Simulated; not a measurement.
## Electronic structure of SiH4···CH4O in real space

The calculation's input:

```
crystal:
  periodic: [false, false, false]
  atoms:
    - { symbol: Si, position_ang: [0.228282, -0.322191, -0.468608] }
    - { symbol: O, position_ang: [0.12102, -0.022458, 2.411316] }
    - { symbol: C, position_ang: [-1.123813, -0.342196, 2.9998] }
    - { symbol: H, position_ang: [-1.732833, -0.978327, 2.346298] }
    - { symbol: H, position_ang: [-1.033432, -0.848237, 3.970869] }
    - { symbol: H, position_ang: [-1.66537, 0.595532, 3.149117] }
    - { symbol: H, position_ang: [1.341258, 0.200952, -1.311904] }
    - { symbol: H, position_ang: [-0.529336, 0.828525, 0.078377] }
    - { symbol: H, position_ang: [-0.720484, -1.102691, -1.320085] }
    - { symbol: H, position_ang: [0.814334, -1.284437, 0.477259] }
    - { symbol: H, position_ang: [0.625374, -0.856473, 2.283961] }
basis:
  gaussian: { orbitals: "6-31G*" }
hamiltonian:
  xc: pbe0
  dispersion: d4
relax:
  f_tol: 0.03
  max_steps: 50
output:
  orbitals: {}
```

Launched as:

```sh
dft run input.yaml --threads 1 --pin off --max-ram 2048MiB --backend cpu --events-out ev --progress --plain --runs-dir out
```

The fields are those of the run's last geometry, not of the input's.

The calculation used an electronic-structure code, RKS PBE0-D4/6-31G*.

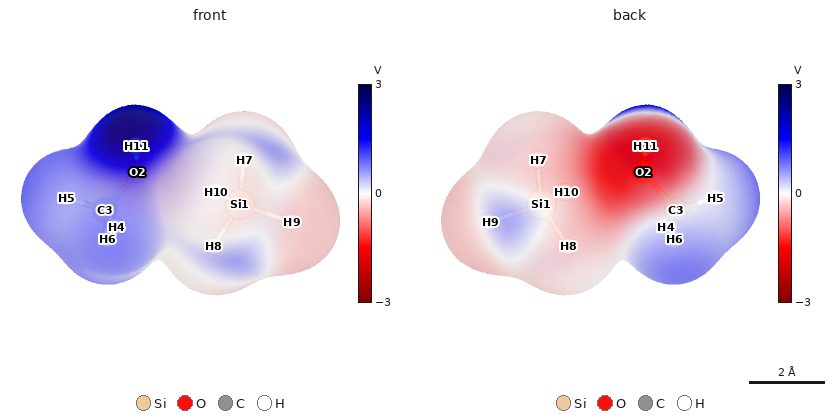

Figure 1. The electrostatic potential painted on the density surface at 0.002 e/bohr³, seen from the front and from behind; the colour scale runs from red (negative) to blue (positive).

Question: Which sites attract a positive test charge, and which a negative one?

Answer: A positive charge is drawn to the negative regions and a negative charge to the positive ones. The most negative region (about −1.6 V) lies over O2, the most positive (about +2.5 V) over H11. O2 is a likely acceptor of a hydrogen bond.

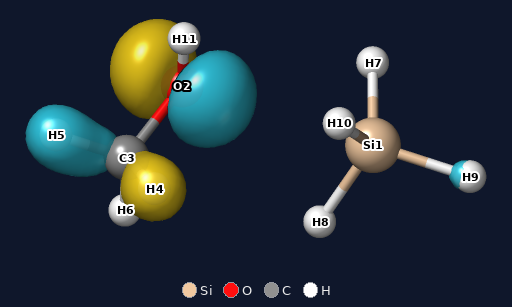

Figure 2. The HOMO at ±0.2 Å⁻³ᐟ² (yellow and cyan are the two phases), seen across its widest extent.

Question: Where does this orbital lie, and at what energy?

Answer: By Hirshfeld shares it lies mainly on O2 (about 60 %), C3 (about 10 %), H4 (about 5 %) and H5 (about 5 %). Its energy is −7.84 eV.

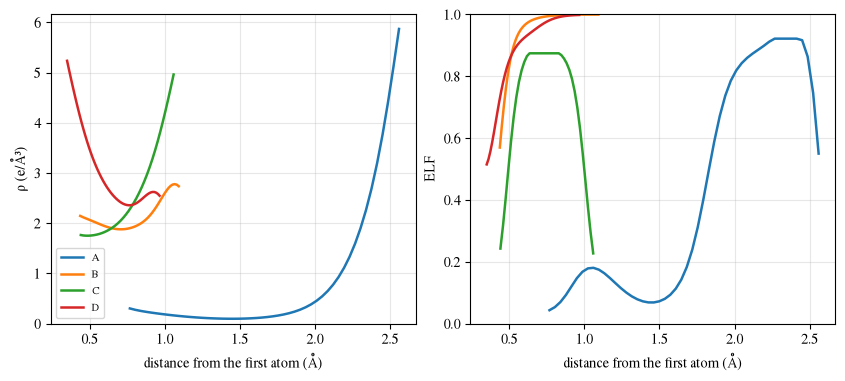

Figure 3. Total electron density and ELF along straight lines between neighbouring atoms. The curves leave out the atomic cores.

Question: Which curve belongs to which contact (C–H, C–O, O–H and Si–O)? The first atom named is at distance zero.

Answer: Curve A: Si1···O2 (2.92 Å): the density falls to about 0.1 e/Å³ on the way; the ELF is about 0.05 at the midpoint. Curve B: C–H (1.09 Å): the density is about 2 e/Å³ at the midpoint; the ELF climbs to about 1 towards the hydrogen, as it does in any bond to H (an ordinary covalent bond to hydrogen). Curve C: C–O (1.41 Å): the density is about 2 e/Å³ at the midpoint, with its minimum of 1.8 e/Å³ about 0.5 Å from C; the ELF peaks at about 0.85 between the atoms (a shared but strongly polarised pair). Curve D: O–H (0.97 Å): the density is about 3.6 e/Å³ at the midpoint; the ELF climbs to about 1 towards the hydrogen: an ordinary covalent bond to hydrogen.

The PBE0-D4/6-31G* relaxation behind this (11 atoms in its input) took 46 s on one thread of Arm Neoverse V2, with a peak memory of 0.14 GiB. The host was shared with other jobs. The program was a development build.
